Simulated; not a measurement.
# Run report: ScSi2, single-point calculation

- system: ScSi2 (3 atoms in the cell)
- method: DFT PBE, scalar-relativistic, plane waves, PAW, no spin polarisation

It belongs to a series of runs on one base structure; here: the base's level on the hybrids' mesh.

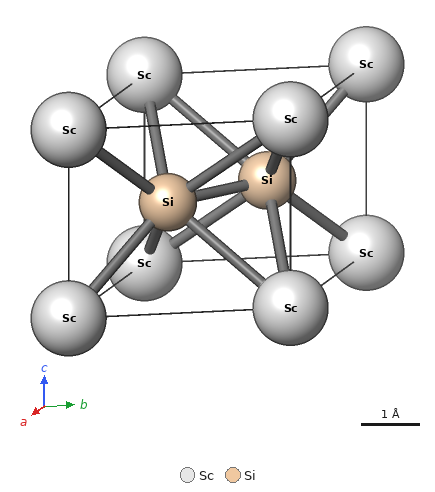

*The input geometry (ball-and-stick view of the cell of the calculation, seen slightly off an axis). An atom can appear more than once, as a periodic image.*

Near neighbours in the periodic cell (some may lie outside the picture): Sc has 12 Si at 2.82 Å; Si has 6 Sc at 2.82 Å and 3 Si at 2.26 Å.

Key numbers

| quantity | value |
| --- | --- |
| outcome | converged |
| space group (tolerance 0.01 Å) | P6/mmm (191) |
| electrons treated | 19 |
| free energy | −3408.3097 eV |
| Fermi energy | 12.702 eV |
| gap on the k-point mesh | none (metallic) |
| pressure | 13.85 GPa |
| largest force (length of the vector) | under 0.001 eV/Å |
| hardware | 4 threads of Arm Neoverse V2, 24 GiB of memory available, shared host |
| peak memory | 0.33 GiB |

The cell is under a pressure of 13.9 GPa at this level, so it is not at its equilibrium volume.

Input
```yaml
crystal:
  lattice:
    - [3.9133394356, 0.0, 0.0]
    - [-1.9566697178, 3.3890513648, 0.0]
    - [0.0, 0.0, 3.385151496]
  atoms:
    - { symbol: Sc, position: [0.0, 0.0, 0.0] }
    - { symbol: Si, position: [0.3333333333, 0.6666666667, 0.5] }
    - { symbol: Si, position: [0.6666666667, 0.3333333333, 0.5] }
basis:
  ecutwfc: 420
  ecutrho_ratio: 4
kpoints:
  mp_grid: { grid: [6, 6, 6] }
hamiltonian:
  xc: pbe
scf:
  occupations: { method: gaussian, width: 0.05 }
output:
  forces: true
  stress: true
  eigenvalues: true
  populations: true
  write_density: true
  write_potential: true
  elf: true
  volumetric_format: npy
```

Launched with:
```bash
dft run input.yaml --threads 4 --pin off --max-ram 8192MiB --backend cpu --events-out ev --progress --plain --runs-dir out
```

Output
```
Engine: dft, aarch64-unknown-linux-gnu
Pseudopotentials: kind: paw
Pseudopotential: Sc, paw, valence charge 11, recommended cutoff 420 eV (normal), Sc.paw
Pseudopotential: Si, paw, valence charge 4, recommended cutoff 420 eV (normal), Si.paw
Functional definition: PBE
  parameter kappa = 0.804
  parameter beta = 0.06672455060314922
  exchange = pbe_x(kappa = kappa, mu = beta*pi^2/3)
  correlation = pbe_c(beta = beta)
Crystal: 3 atoms, lattice volume = 44.896 Å³
Basis set: ecut = 420 eV, 935 PW (Γ), exchange–correlation on 54×54×48 points (8 copies of the dense FFT grid, shifted against one another)
Bands: 14, of which v1, the nominal top of the filled ones, is band 10 counted from 1 (9 counted from 0)
Symmetry: 24 space group operations
Space group: P6/mmm (ITA 191), of the structure as read, at distance tolerance 3.6e-5 Å
k-points: 28 of 216
Non-local potential: Sc, projectors of the file, l = 0: 3, l = 1: 2, l = 2: 3, l = 3: 1
Non-local potential: Si, projectors of the file, l = 0: 2, l = 1: 2, l = 2: 2
PAW form: soft (Blöchl's): semilocal exchange-correlation on the pseudo side does not see the compensation charge
PAW one-centre angular grid: Sc, 590 points (default); XC on 64 Gauss nodes
PAW one-centre angular grid: Si, 110 points (default); XC on 64 Gauss nodes
Initial density: superposition of atomic densities (neutral atoms: chi_scale 0, normalization atom), corrected by the library's trained network
Initial wavefunctions: pseudopotential atomic-orbital guess
Functional: x = pbe(κ = 0.804, μ = 0.2195149727645171), c = pbe(β = 0.06672455060314922)
SCF iter   1: F=—  HF=-3408.311512 eV  |F-HF|=—  |Δ(HF+E_count)|=         —  Δρ=3.87e-3  dr2=8.14e-3  ethr=1.77e-3  ⟨swp⟩=5.2  Hψ=2251  notcnv=0
preconditioner: auto → none  [metal: Δε(μ)=0.048 eV  Ē_g=7.494 eV  σ=0.050 eV  W_gap=0.50  n_scr=8 (ndim 8)  ℏωp=18.4 eV  f_vac=0.000  D(μ)=1.30/eV (n_scr^D=8)  sad-step TF]
SCF iter   2: F=—  HF=-3408.310285 eV  |F-HF|=—  |Δ(HF+E_count)|=   1.23e-3  Δρ=2.29e-3  dr2=2.95e-3  ethr=4.29e-5  ⟨swp⟩=1.4  Hψ=637  notcnv=0  defer=4
SCF iter   3: F=—  HF=-3408.309733 eV  |F-HF|=—  |Δ(HF+E_count)|=   5.52e-4  Δρ=2.43e-4  dr2=4.77e-5  ethr=1.56e-5  ⟨swp⟩=2.5  Hψ=546  notcnv=0  defer=6
SCF iter   4: F=—  HF=-3408.309739 eV  |F-HF|=—  |Δ(HF+E_count)|=   5.92e-6  Δρ=5.93e-5  dr2=8.08e-7  ethr=2.51e-7  ⟨swp⟩=2.1  Hψ=543  notcnv=0  defer=6
SCF iter   5: F=—  HF=-3408.309740 eV  |F-HF|=—  |Δ(HF+E_count)|=   8.69e-7  Δρ=2.06e-5  dr2=2.31e-7  ethr=4.25e-9  ⟨swp⟩=2.7  Hψ=583  notcnv=0  defer=6
SCF iter   6: F=-3408.309740 eV  HF=-3408.309740 eV  |F-HF|=4.30e-9  |Δ(HF+E_count)|=   2.67e-8  Δρ=3.18e-6  dr2=6.67e-9  ethr=5.26e-10  ⟨swp⟩=8.8  Hψ=2468  notcnv=0
SCF 1 converged in 6 iterations: F = -3408.309740 eV  dr2 = 6.67e-9
  greatest PAW one-centre occupation: 0.998 electrons in one spin orbital (limit 2), on the Sc atom at site 0 (counted from 0), in its partial waves of l = 0
SCF converged after 6 iterations
Free energy (F): -3408.309740 eV
Harris-Foulkes:  -3408.309740 eV  (|F-HF|=4.30e-9)
Internal energy: -3408.307883 eV  (E = F + TS)
E sigma→0 (E₀):  -3408.308811 eV
Entropy (-TS):   -0.001857 eV (-0.619 meV/atom)
Fermi energy:    12.702160 eV
--- Per-component energies (eV) ---
  E_band       = -86.428088
  E_kinetic    = 354.454098
  E_local      = -845.962139  (includes V_loc(G=0)·N_el)
  E_nonlocal   = 135.665236
  E_hartree    = 310.979527
  E_xc         = -220.380592
  E_vxc        = -230.315435  (∫ρ·V_xc dr)
  E_paw        = -1981.926530  (= ΣΔE_a)
  E_vpaw       = -122.229954  (= ΣTr[D̂ρ^β])
  E_aug_tail   = 0.000020  (compensation charges beyond the density's cutoff)
  E_ewald      = -1161.137503
  E_smearing   = -0.001857  (= −TS)
  E_closure    = -0.000000  (closes the sum)
  Σ components = -3408.309740   (vs F -3408.309740, Δ=0.00e0)
--- Forces (eV/Å), atoms counted from 1 ---
  atom   1  Sc     0.00000000     0.00000000     0.00000000
  atom   2  Si     0.00000000     0.00000000     0.00000000
  atom   3  Si     0.00000000    -0.00000000    -0.00000000
  max |Σ_I F_I| component: 9.25e-17 eV/Å
--- Stress (GPa, compression-positive) ---
       14.604225       0.000000      -0.000000
        0.000000      14.604225      -0.000000
       -0.000000      -0.000000      12.356487
  P = ⅓ Tr σ = 13.8550 GPa (138.550 kbar)
--- Band table (eV; the first three rows and the last of 28) ---
  k-point 0: bands = ["-36.6951", "-15.4021", "-15.4021", "-15.3040", "-0.6998", "8.4683", "8.4683", "11.1795", "11.4369", "11.4876", "13.1544", "13.1544", "14.6438", "14.6438"]
  k-point 1: bands = ["-36.6913", "-15.3964", "-15.3964", "-15.3562", "-0.3925", "8.7334", "8.7334", "8.8564", "11.8129", "12.1631", "12.1631", "13.1345", "15.3649", "15.3649"]
  k-point 2: bands = ["-36.6836", "-15.4588", "-15.3849", "-15.3849", "0.3794", "6.5373", "9.4525", "9.4525", "11.2039", "11.2039", "12.7614", "13.6445", "13.6445", "14.8927"]
  k-point 27: bands = ["-36.6747", "-15.4816", "-15.4268", "-15.4268", "3.4274", "3.4274", "7.0873", "8.5638", "8.5638", "13.2327", "14.8657", "14.8657", "15.5846", "15.5846"]
--- Löwdin populations: 3 sites ---
  site symbol       q [e]
     0     Sc     10.5382
     1     Si      4.1239
     2     Si      4.1239
  spilling = 0.011265 (of n_electrons = 19.000000)
```

File populations.tsv
```
# site	symbol	l	j	q
# orbitals = lowdin
# n_electrons = 19.000000
# spilling = 0.011265
0	Sc	0_3S	-	1.950484
0	Sc	0_4S	-	0.333711
0	Sc	1_3P	-	5.985256
0	Sc	2_3D	-	2.268747
1	Si	0_3S	-	1.129317
1	Si	1_3P	-	2.994571
2	Si	0_3S	-	1.129317
2	Si	1_3P	-	2.994571
```

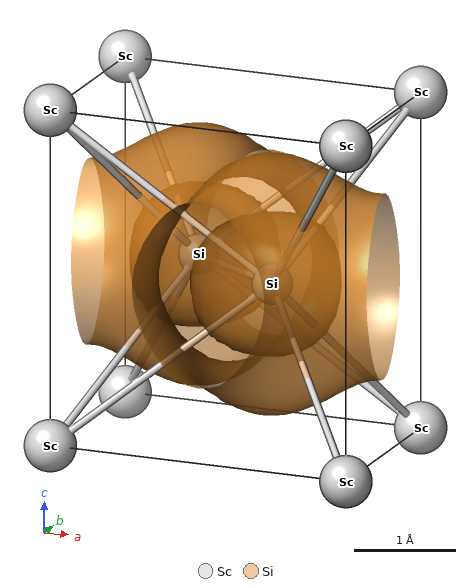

*Isosurface of the electron localisation function at 0.6 (orange), seen slightly off an axis. Core shells and regions of very low density are left out. Sticks mark near contacts. The outline is the cell set on symmetry axes.*

Along the contacts the grid gives the following. Sc–Si (2.82 Å): the ELF is about 0.30 at the midpoint (no shared pair; the contact is polar). The fields are those of the smooth PAW valence density.

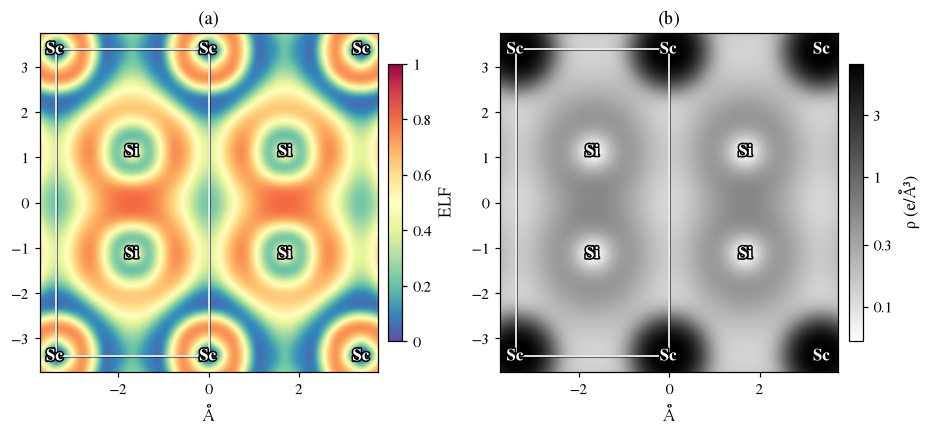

*(a) ELF; (b) valence electron density on the (110) plane of the conventional cell.*

The section cuts through Sc and Si sites. Si–Si (2.26 Å): the density is about 0.55 e/Å³ at the midpoint, a local maximum along the line; the ELF peaks at about 0.80 between the atoms, which marks a shared electron pair. Sc–Si (2.82 Å): ρ at the midpoint is about 0.22 e/Å³; the ELF is about 0.30 at the midpoint; a polar contact without a shared pair, in a metal. Away from the nuclei the density in this plane falls to 0.12 e/Å³ at its lowest. The strong features right at Sc lie inside the PAW spheres (semicore, d or f shells) and say nothing about bonding.

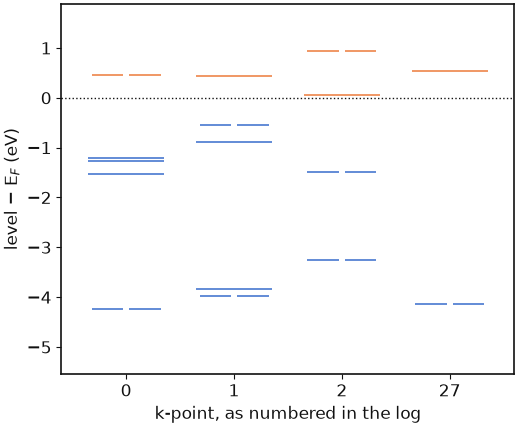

*Kohn–Sham levels near the Fermi level (dotted) at the few k-points that the log prints; levels within 0.02 eV of each other stand side by side.*

The system is metallic on the full mesh.

Cost: the PBE single point behind this (3 atoms in its input) took 0.47 s on 4 threads of Arm Neoverse V2. The machine was shared, and the program was a development build.
